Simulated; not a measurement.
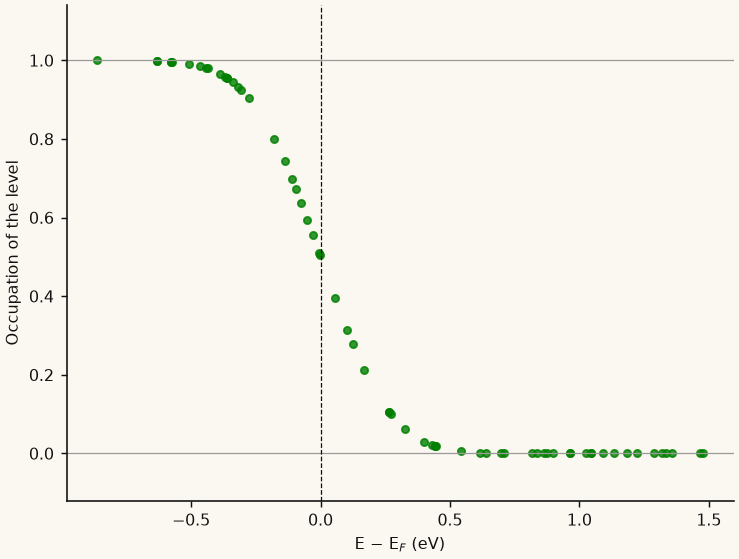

Occupations of the one-electron levels of the k mesh against their energy, from a run on BiTe, space group Fm-3m, 2 atoms in the cell, with the program.

Question: Which smearing scheme was used (Fermi-Dirac, Gaussian, Methfessel-Paxton or cold), and about what width?

Answer: Gaussian smearing with a width of 0.3 eV. The occupations stay between 0 and 1 and die off fast, as an error function; the slope at the Fermi level is 1/(√π × width).

Question: Is that width safe?

Answer: It is wide: energies, forces and moments pick up smearing errors, and small gaps get partly filled, so it should be reduced or extrapolated to zero width.

Run time: the run behind this needed 3.5 s of wall time on 4 threads of Intel Xeon at 2.5 GHz (Skylake/Cascade Lake). Shared host; development build.
